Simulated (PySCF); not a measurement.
**Frequency calculation of SiH4Se**

- system: SiH4Se
- method: RKS PBE0-D4/def2-TZVP, density fitting (PySCF 2.14.0)

The geometry comes from this level: PBE0-D4/def2-TZVP.

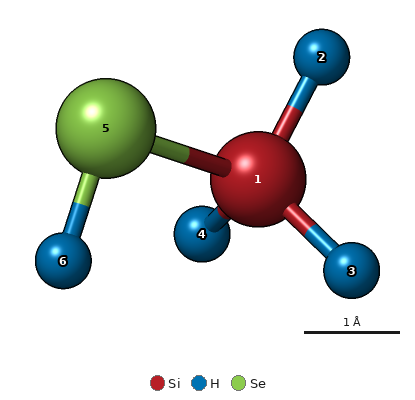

*The input geometry (ball-and-stick view, seen at a tilt; atoms are numbered from 1 in the order of the input).*

### Input file
```python
import json, numpy as np
from pyscf import gto, scf, dft, mp, cc
EV, BOHR = 27.211386245988, 0.529177210903
mol = gto.M(atom="""
Si -0.072196 0.421745 -0.950796
H 0.923560 -0.504087 -1.542555
H -1.308562 -0.320133 -0.598413
H -0.409651 1.490826 -1.923516
Se 0.948586 1.265154 0.903714
H -0.218814 2.076675 1.274842
""", basis="def2-tzvp", charge=0, spin=0, max_memory=8670, verbose=0)
def mean_field(mol, dm=None):
    mf = dft.RKS(mol, xc="pbe0").density_fit()
    mf.conv_tol = 1e-9; mf.grids.level = 4
    mf.kernel(dm0=dm)
    if not mf.converged: mf = mf.newton().run(mf.mo_coeff, mf.mo_occ)
    assert mf.converged
    return mf
def d4(mol):
    from pyscf.dispersion.dftd4 import DFTD4Dispersion
    real = gto.M(atom=[(mol.atom_pure_symbol(i), mol.atom_coord(i)) for i in range(6)], unit='B', charge=mol.charge, spin=None, basis='def2-svp', verbose=0)
    r = DFTD4Dispersion(real, xc="pbe0", atm=True).get_dispersion(grad=True); return r["energy"], r["gradient"]
def energy_and_gradient(mol, dm=None):
    mf = mean_field(mol, dm); e, g = d4(mol)
    return mf, (mf.e_tot + e) * EV, (mf.nuc_grad_method().kernel()[:6] + g) * EV / BOHR
out = {}
from pyscf.hessian import thermo
mf = mean_field(mol); n = mol.natm; h = mf.Hessian().kernel(); x0 = mol.atom_coords()
for i in range(n):
    for a in range(3):
        g = []
        for s in (1, -1):
            x = x0.copy(); x[i, a] += s * 0.005; g.append(d4(mol.set_geom_(x, unit='B', inplace=False))[1])
        h[i, :, a, :] += (g[0] - g[1]) / 0.01
for i in range(n): h[i, i] -= h[i].sum(0)  # translational sum rule: the analytic Hessian lacks the grid's response
w = thermo.harmonic_analysis(mol, h, imaginary_freq=False)['freq_wavenumber']; r = w[w > 0] * 1.239842e-4; T = [298.15, 498.15, 698.15, 898.15]
print("Vibrations: " + " ".join(f"{a:.2f}" for a in w) + f" cm⁻¹, zero-point energy {r.sum() / 2:.6f} eV")
A = [r.sum() / 2 + 8.617333e-5 * t * np.log(1 - np.exp(-r / 8.617333e-5 / t)).sum() for t in T]
out.update(energy=(mf.e_tot + d4(mol)[0]) * EV, converged=True, hessian=(h.transpose(0, 2, 1, 3).reshape(3 * n, -1) * EV / BOHR**2).round(5).tolist(), temperatures=T, free_energy=A)
out['s2'] = mf.spin_square()[0]; out['nelec'] = mol.nelec
print(f"Total energy {out['energy']:.6f} eV, <S^2> {out['s2']:.4f}")
json.dump(out, open("out.json", "w"), default=float)
```

Machine: 4 threads of Arm Neoverse V2, 23 GiB of memory available, shared host.

Launch command:
```bash
OMP_NUM_THREADS=4 python run.py
```

### Output
```
Vibrations: 173.33 399.88 495.60 593.52 739.06 907.93 929.11 955.24 2228.28 2236.01 2249.93 2439.43 cm⁻¹, zero-point energy 0.889422 eV
Total energy -73282.087175 eV, <S^2> 0.0000
```

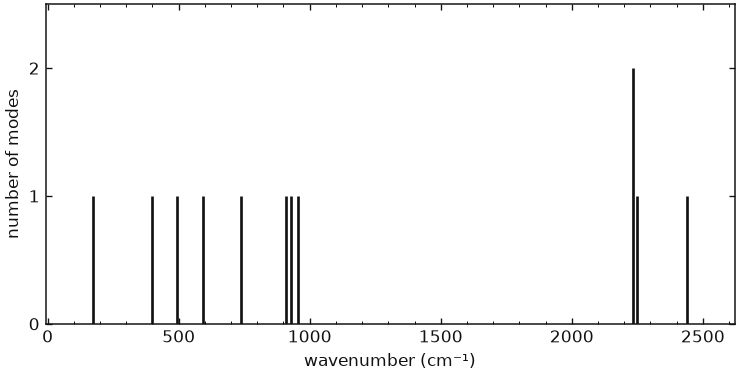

*Harmonic vibrational wavenumbers from the force constants; neighbouring modes closer than 10 cm⁻¹ are counted in one stick.*

12 modes from 173 to 2439 cm⁻¹, none imaginary.

### Summary

| quantity | value |
| --- | --- |
| outcome | converged |
| total energy | −73282.0872 eV |
| wall time | 60 s (CPU time 3.4 min) |
| peak memory | 1.5 GiB |
